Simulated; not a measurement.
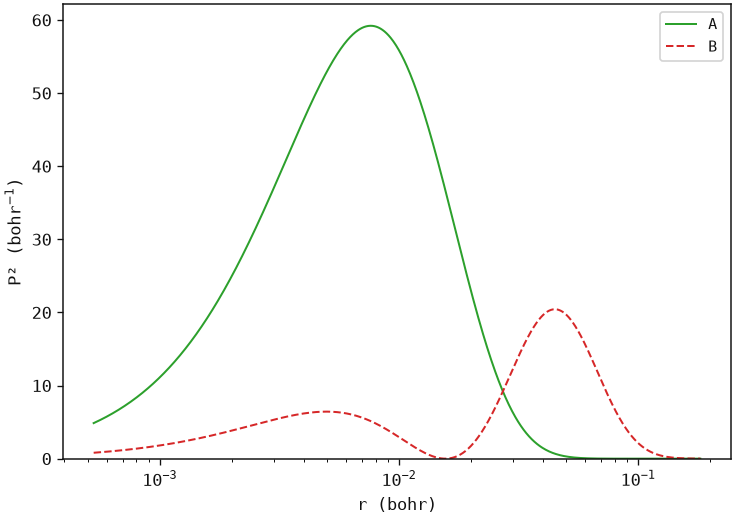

Am⁹¹⁺ (Z = 95, 4 electrons); electrons: [He] 2s2. The calculation used the in-house radial solver at this level: scalar-relativistic Kohn-Sham, PBE, spin-polarised, spherical densities, point nucleus.

The plot shows the radial probability densities P² of 1s and 2s.

Which curve belongs to which orbital?

A is 1s; B is 2s. 1s: outer maximum at 0.00763 bohr, ⟨r⟩ = 0.0129 bohr, 0 nodes, eigenvalue −138.7 keV; 2s: outer maximum at 0.0449 bohr, ⟨r⟩ = 0.0527 bohr, 1 node, eigenvalue −35.05 keV.

Cost: the run behind this took 0.05 s of wall time on one thread (processor not recorded).
